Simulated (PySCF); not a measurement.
## Electronic structure of C$_{2}$H$_{11}$NOSi$_{2}$ (SMILES C[Si](C)(O)N[SiH3]) in real space

Input file:

```
{"job": {"kind": "nmr", "xc": "PBE0", "basis": "pcSseg-1"}, "charge": 0, "multiplicity": 1}
Si     0.334517    -0.050055    -0.520068
C      1.828255    -0.393010     0.536130
C      0.099297    -1.346753    -1.850226
N     -1.139868    -0.021560     0.417637
Si    -1.551096     1.033911     1.735674
O      0.631141     1.461589    -1.177886
H      1.928831     0.363772     1.328956
H      1.753083    -1.382455     1.012453
H      2.746930    -0.367556    -0.070015
H      0.992973    -1.401214    -2.491248
H     -0.059326    -2.345045    -1.411860
H     -0.762424    -1.118427    -2.497773
H     -1.884142    -0.622630     0.075607
H     -2.425513     2.183197     1.331385
H     -0.284627     1.590314     2.296122
H     -2.282207     0.284978     2.805783
H     -0.108793     1.861508    -1.643635
```

Command:

```sh
OMP_NUM_THREADS=1 python cluster_run.py task.json out
```

Geometry: PBE0-D3(BJ)/def2-SVP.

All numbers below come from PBE0/pcSseg-1, SCF density, gas phase, non-relativistic in PySCF.

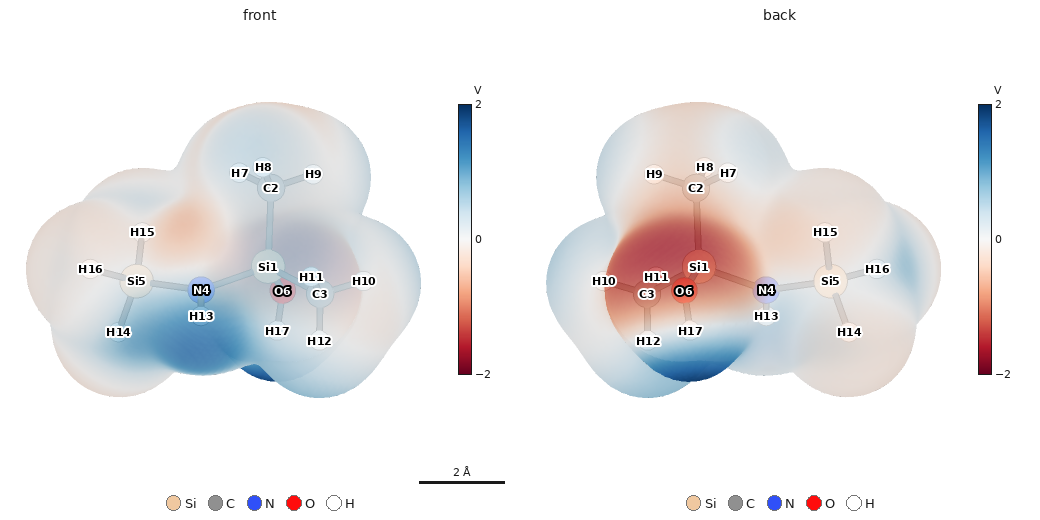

Figure 1. The molecular electrostatic potential painted on the density surface at 0.001 e/bohr³, seen from the front and from behind; the colour scale runs from red (negative) to blue (positive).

Describe the electrostatic potential map.

Answer. The most negative region (about −1.5 V) lies over O6, the most positive (about +1.8 V) over H17. O6 is a likely acceptor of a hydrogen bond.

How polar is the molecule by this calculation?

Answer. Its dipole moment is 2.02 D.

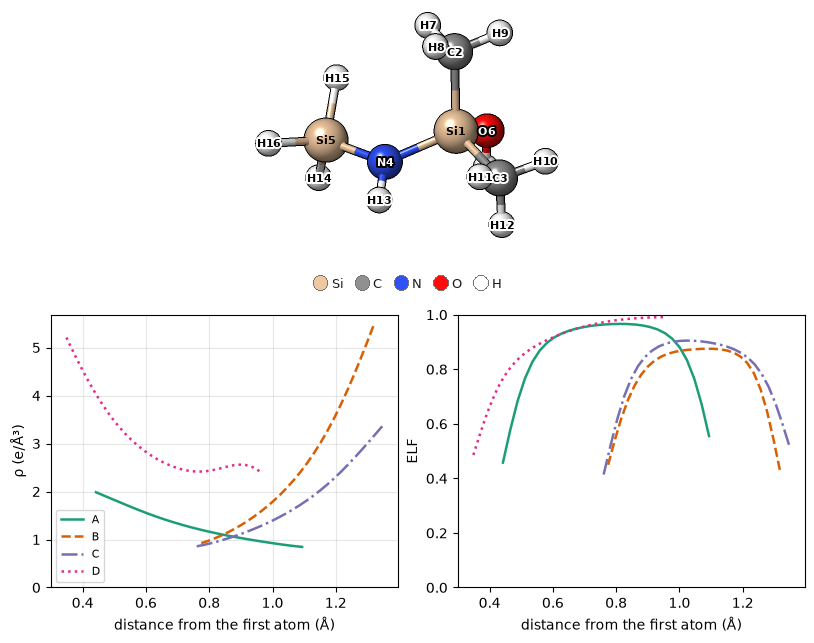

Figure 2. Total electron density and ELF along straight lines between neighbouring atoms. The curves leave out the atomic cores. The structure is drawn too.

Which curve belongs to which contact (C–Si, O–H, Si–N and Si–O)? The first atom named is at distance zero.

Answer. Curve A: C–Si (1.86 Å): the density is about 1 e/Å³ at the midpoint; the ELF peaks at about 0.95 between the atoms; a covalent bond. Curve B: Si–O (1.68 Å): ρ is about 1.1 e/Å³ halfway; the ELF peaks at about 0.90 between the atoms; a shared but strongly polarised pair. Curve C: Si–N (1.74 Å): ρ is about 1 e/Å³ halfway; the ELF peaks at about 0.90 between the atoms; a polar covalent bond. Curve D: O–H (0.96 Å): the density is about 3.6 e/Å³ at the midpoint; the ELF climbs to about 1 towards the hydrogen, as it does in any bond to H (an ordinary covalent bond to hydrogen).

Timing: the PBE0/pcSseg-1 NMR shielding run behind this (17 atoms in its input) took 62 s (wall time) on one thread of AMD EPYC 7571, with a peak memory of 0.87 GiB. The host was shared with other jobs, which can slow a run.
